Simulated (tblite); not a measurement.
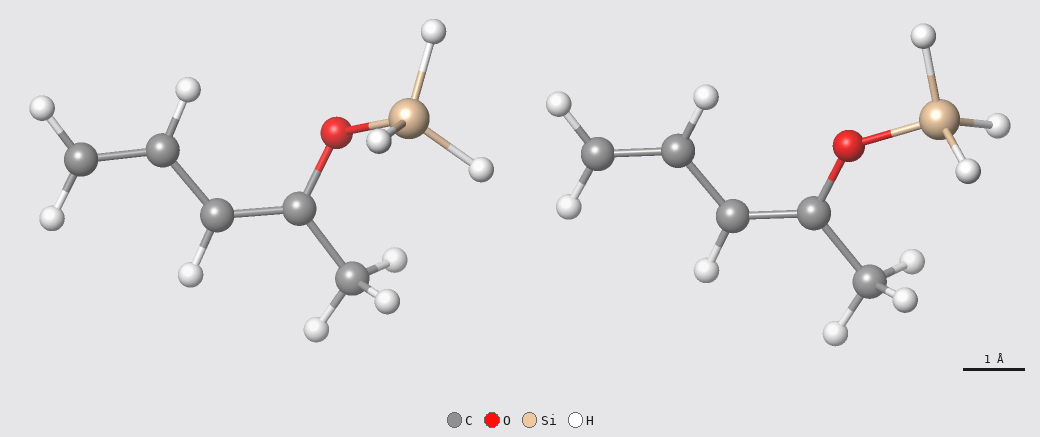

Two geometries of C5H10OSi, drawn at one scale. One is the start of a relaxation, the other its converged end. A ball-and-stick model, seen at a tilt.

Computed with GFN2-xTB geometry optimisation, gas phase (tblite). 

Which of the two is the end point?

The right one is the relaxed one. An H atom moves most after the best rigid fit: 1.29 Å. Largest moves by element: H 1.29 Å, O 0.63 Å, C 0.26 Å, Si 0.20 Å. Near-neighbour distances that change, for instance: C–O 1.400 → 1.350 Å, O–Si 1.659 → 1.621 Å, H–Si 1.500 → 1.466 Å, H–Si 1.485 → 1.454 Å. Bond angles that change, for instance: C–O–Si 121.5° → 136.1°, O–Si–H 109.7° → 99.4°, H–Si–H 109.2° → 113.2°. Groups turn about C–O by about 50°. After 146 geometry steps the energy has fallen by 5.86 kcal/mol.

Time and hardware: the GFN2-xTB geometry optimisation behind this (17 atoms in its input) took 0.9 s (wall time) on one thread of Arm Neoverse V1, with a peak memory of 0.24 GiB. The host was shared with other jobs, which can slow a run.
